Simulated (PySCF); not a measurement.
Run report: HCl, geometry relaxation

HCl, computed with RKS PBE0-D4/def2-TZVP, density fitting (PySCF 2.14.0).

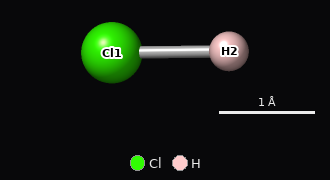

*The input geometry (ball-and-stick view, seen at a tilt; atoms are numbered from 1 in the order of the input).*

Bond lengths as drawn: Cl–H 1.28 Å.

### The input
```python
import json, numpy as np
from pyscf import gto, scf, dft, mp, cc
EV, BOHR = 27.211386245988, 0.529177210903
mol = gto.M(atom="""
Cl 0.893166 -1.676596 0.794603
H 0.299081 -1.150216 1.800162
""", basis="def2-tzvp", charge=0, spin=0, max_memory=8670, verbose=0)
def mean_field(mol, dm=None):
    mf = dft.RKS(mol, xc="pbe0").density_fit()
    mf.conv_tol = 1e-9; mf.grids.level = 4
    mf.kernel(dm0=dm)
    if not mf.converged: mf = mf.newton().run(mf.mo_coeff, mf.mo_occ)
    assert mf.converged
    return mf
def d4(mol):
    from pyscf.dispersion.dftd4 import DFTD4Dispersion
    real = gto.M(atom=[(mol.atom_pure_symbol(i), mol.atom_coord(i)) for i in range(2)], unit='B', charge=mol.charge, spin=None, basis='def2-svp', verbose=0)
    r = DFTD4Dispersion(real, xc="pbe0", atm=True).get_dispersion(grad=True); return r["energy"], r["gradient"]
def energy_and_gradient(mol, dm=None):
    mf = mean_field(mol, dm); e, g = d4(mol)
    return mf, (mf.e_tot + e) * EV, (mf.nuc_grad_method().kernel()[:2] + g) * EV / BOHR
out = {}
# rational-function steps on a BFGS-updated Hessian; the first Hessian (eV/A^2) comes from GFN2-xTB
H = np.load("h0.npy"); x = mol.atom_coords(unit="A").ravel(); dm = old = None; trust = 0.2; steps = []
for it in range(90):
    mol.set_geom_(x.reshape(-1, 3), unit="A"); mf, e, g = energy_and_gradient(mol, dm); g = g.ravel(); dm = mf.make_rdm1()
    print(f"relax step {it + 1}: E = {e:.6f} eV, largest force component {abs(g).max():.4f} eV/A", flush=True); steps.append([e, x.reshape(-1, 3).tolist(), (-g).reshape(-1, 3).tolist()])
    if abs(g).max() < 0.008: out['converged'] = True; break
    if old is not None:
        s, z = x - old[0], g - old[1]
        if s @ z > 1e-8: H = H + np.outer(z, z) / (s @ z) - np.outer(H @ s, H @ s) / (s @ H @ s)
        trust = max(0.03, trust / 2) if e > old[2] + 1e-4 else min(0.35, trust * 1.3)
    w, V = np.linalg.eigh(H); w = np.maximum(abs(w), 0.08); f = V.T @ g; M = np.diag(np.append(w, 0.0)); M[-1, :-1] = M[:-1, -1] = f
    dx = V @ (-f / (w - np.linalg.eigvalsh(M)[0])); big = np.linalg.norm(dx.reshape(-1, 3), axis=1).max(); dx *= min(1, trust / big)
    old = (x, g, e); x = x + dx
out.update(energy=e, forces=steps[-1][2], positions=steps[-1][1], steps=steps)
out['s2'] = mf.spin_square()[0]; out['nelec'] = mol.nelec
print(f"Total energy {out['energy']:.6f} eV, <S^2> {out['s2']:.4f}")
json.dump(out, open("out.json", "w"), default=float)
```

Hardware: 4 threads of Arm Neoverse V2, 23 GiB of memory available, shared host.

Launch command:
```bash
OMP_NUM_THREADS=4 python run.py
```

### The program's output
```
relax step 1: E = -12535.321485 eV, largest force component 0.0559 eV/A
relax step 2: E = -12535.321548 eV, largest force component 0.0253 eV/A
relax step 3: E = -12535.321564 eV, largest force component 0.0002 eV/A
```

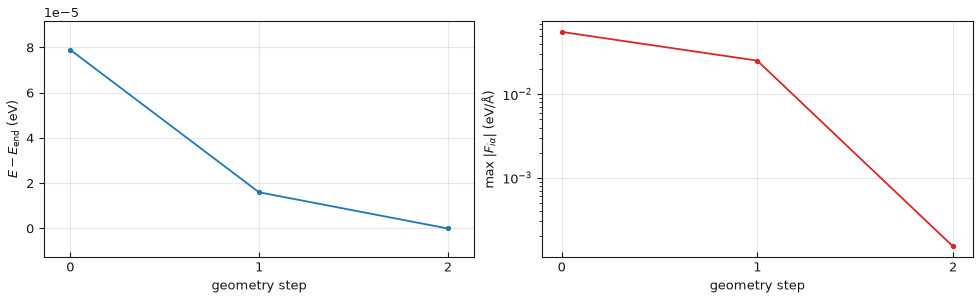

*Progress of the relaxation, step by step (the first geometry is step 0 here and step 1 in the log).*

The atoms keep their places after the best rigid fit (all moves are under 0.005 Å). Over 2 geometry steps the energy falls by next to nothing (0.0 eV). Largest force component: 0.056 eV/Å at the start, 0.00015 eV/Å at the end.

```
Total energy -12535.321564 eV, <S^2> 0.0000
```

### Trajectory as extended XYZ (Å, eV, eV/Å), 3 frames, from step=1 to step=3
```
2
Properties=species:S:1:pos:R:3:forces:R:3 step=1 energy=-12535.32149
Cl    0.8932   -1.6766    0.7946   -0.0330   0.0292   0.0559
H     0.2991   -1.1502    1.8002    0.0330  -0.0292  -0.0558
2
Properties=species:S:1:pos:R:3:forces:R:3 step=2 energy=-12535.32155
Cl    0.8924   -1.6761    0.7961    0.0149  -0.0132  -0.0253
H     0.2997   -1.1508    1.7990   -0.0149   0.0132   0.0253
2
Properties=species:S:1:pos:R:3:forces:R:3 step=3 energy=-12535.32156
Cl    0.8925   -1.6763    0.7959   -0.0001   0.0001   0.0002
H     0.2994   -1.1506    1.7995    0.0001  -0.0001  -0.0001
```

### Summary

| quantity | value |
| --- | --- |
| outcome | converged |
| total energy | −12535.3216 eV |
| largest force (length of the vector) at the end | under 0.001 eV/Å |
| wall time | 1.9 s (CPU time 4 s) |
| peak memory | 0.35 GiB |
